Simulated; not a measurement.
# W2CS2 MXene bilayer, AA: dipole of the cell against applied field, fitted and tested on a withheld row

System: W2CS2 MXene bilayer, AA, 4 S, 4 W and 2 C in the cell. Cell as run: a = 3.241, b = 3.241, c = 31.598 Å, angles 90.0, 90.0, 120.0°, 10 atoms. From the study “W2CS2 MXene bilayer (AA) in a perpendicular field”.

Method: plane-wave DFT, PBE-D3(BJ), built-in PAW; response to a field along the normal, atoms held. The program's warnings: xc potential rough in thin density. There is no gap over 0.03 eV, with or without the field. The main runs have no spin polarisation; a magnetic state could lie lower and would change these results. The field series itself is without spin-orbit coupling.

Results; the value marked ? is withheld:

| applied field (V/Å) | dipole of the cell (e·Å) |
| --- | --- |
| -0.3 | -0.2343 |
| -0.1 | -0.0781 |
| 0 | 0.0000 |
| 0.1 | ? |
| 0.5 | 0.3906 |

Choose a law, fit it, and give the withheld dipole of the cell (applied field = 0.1 V/Å).

**Law.** In a weak field the induced dipole is proportional to the field, so the points should lie on a straight line whose intercept is the permanent dipole. In symbols, p = c0 + c1 F, with dipole of the cell in e·Å.

**Fit.** Least squares on 4 rows: the means are 0.025 for F and 0.01955 for the value; the sums about the means are Sxx = 0.3475 and Sxy = 0.271445. So c1 = Sxy/Sxx = 0.781137 and c0 = 0.01955 − c1 × 0.025 = 2.1583e-5.

| applied field (V/Å) | computed | fit | computed − fit |
| --- | --- | --- | --- |
| -0.3 | -0.2343 | -0.23432 | 0.00002 |
| -0.1 | -0.0781 | -0.07809 | -0.00001 |
| 0 | 0.0000 | 0.00002 | -0.00002 |
| 0.5 | 0.3906 | 0.39059 | 0.00001 |

The slope, 0.781 e Å²/V, is the response of the cell; times 14.40 eV Å it is a polarisability volume α of 11.2 Å³. Over the cell's area of 9.097 Å², 4πα/A = 15.5 Å, which in a slab model is d (1 − 1/ε).

**Prediction.** At applied field = 0.1 V/Å the law predicts 0.07814 e·Å. The computed value is 0.0781 e·Å, within one unit of its last digit of the prediction. The row lies between fitted rows, so this is an interpolation. The miss is of the size of the rounding of the printed values.

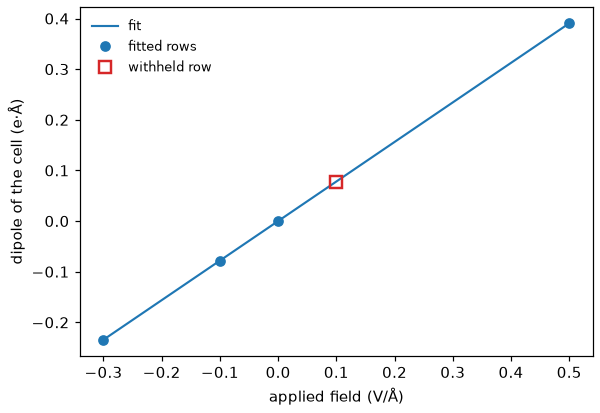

The rows, the fitted law and the withheld row.

Measured cost of this study's runs, whether or not they are used above (PBE-D3(BJ), W2CS2, 10 atoms, k-mesh 18×18×1, cutoff 420 eV), all on 4 threads of Intel Xeon Platinum 8559C (Emerald Rapids), shared host:

| run | runs | wall time |
| --- | --- | --- |
| SCF, bands and DOS | 2 | 41 s each |
| SCF and bands | 3 | 16 s each |

[Hosts, paths, dates, database ids (printed as entryN), source tags and the programs' standing remarks are cut or masked in the printed files.]

[Maps of the electrostatic potential energy from the program leave out the sawtooth potential of an applied field or a dipole correction, so their vacuum need not be flat; planar profiles and work functions include it.]
